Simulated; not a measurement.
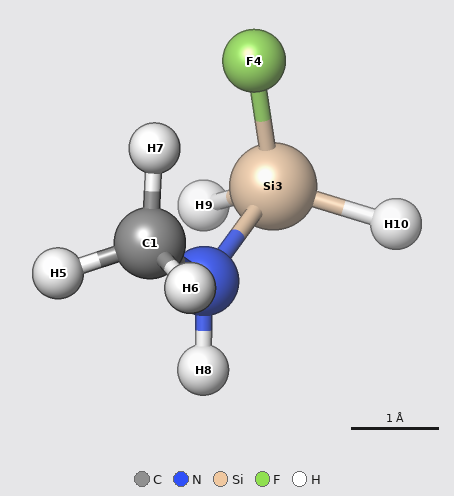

*The structure as given in the input (ball-and-stick view, seen at a tilt; atoms are numbered from 1 in the order of the input).*

Bond lengths as drawn: C–H 1.10 to 1.11 Å, C–N 1.42 Å, F–Si 1.60 Å, H–N 1.03 Å, H–Si 1.48 Å and N–Si 1.84 Å.

## Run report: CH₆FNSi (charge +1), single-point calculation

- system: CH₆FNSi, charge +1, multiplicity 2
- method: r2SCAN/def2-SVP, UKS

The geometry was optimised with r2SCAN/def2-SVP.

Input
```yaml
crystal:
  periodic: [false, false, false]
  atoms:
    - {symbol: C, position_ang: [-0.906322, 0.584157, -0.860061]}
    - {symbol: N, position_ang: [-0.421566, 0.151129, 0.406740]}
    - {symbol: Si, position_ang: [1.183667, -0.700884, 0.712387]}
    - {symbol: F, position_ang: [1.787596, -0.768627, -0.768247]}
    - {symbol: H, position_ang: [-1.889540, 0.104732, -1.061940]}
    - {symbol: H, position_ang: [-1.139408, 1.670016, -0.817637]}
    - {symbol: H, position_ang: [-0.191805, 0.363038, -1.661339]}
    - {symbol: H, position_ang: [-1.052022, 0.347552, 1.197919]}
    - {symbol: H, position_ang: [0.794827, -2.021597, 1.249317]}
    - {symbol: H, position_ang: [1.917472, 0.219184, 1.605959]}
basis:
  gaussian: {orbitals: def2-SVP}
total_charge: 1
magnetization: {spin_polarized: true, initial_magnetization: 1}
hamiltonian: {xc: {name: r2SCAN}}
```

Command:
```bash
dft run in.yaml --threads 1 --pin off --max-ram 3480MiB --events-out events.jsonl --progress --plain --runs-dir runs
```

The program's output
```
Functional definition: r2SCAN
  name "r2SCAN"
  parameter k0 = 0.174
  parameter k1 = 0.065
  parameter a1 = 4.9479
  exchange = r2scan_x(k0 = k0, k1 = k1, a1 = a1)
  correlation = r2scan_c
1022 factors; their error is unknown
mean field evaluation 1: about -13183.0702 eV, gradient 6.5e1 eV
mean field evaluation 2: about -13097.3943 eV, gradient 1.4e2 eV
mean field evaluation 4: about -13202.1656 eV, gradient 1.1e1 eV
mean field evaluation 8: about -13202.6660 eV, gradient 1.1e-1 eV
mean field evaluation 16: about -13202.6012 eV, gradient 3.5e-4 eV
mean field -13202.60116810 eV, -485.1866438833 hartree, gradient 3.3e-5 eV, S^2 0.756210; 0 other end points of the search recorded, 0 dependent functions left out
reference -13202.60117883 eV, -485.1866442776 hartree; 21, 20 occupied and 69, 70 virtual orbitals, 1022 factors
Total energy: -13202.60117883 eV, -485.1866442776 hartree
```

Results in brief

```tsv
quantity	value
outcome	converged
total energy	−485.186644 hartree
basis functions	90
⟨S²⟩	0.756
SCF solution under orbital rotations	stable
hardware	1 thread of Arm Neoverse V1, 24 GiB of memory available, shared host
wall time	7.8 s
peak memory	0.18 GiB
```
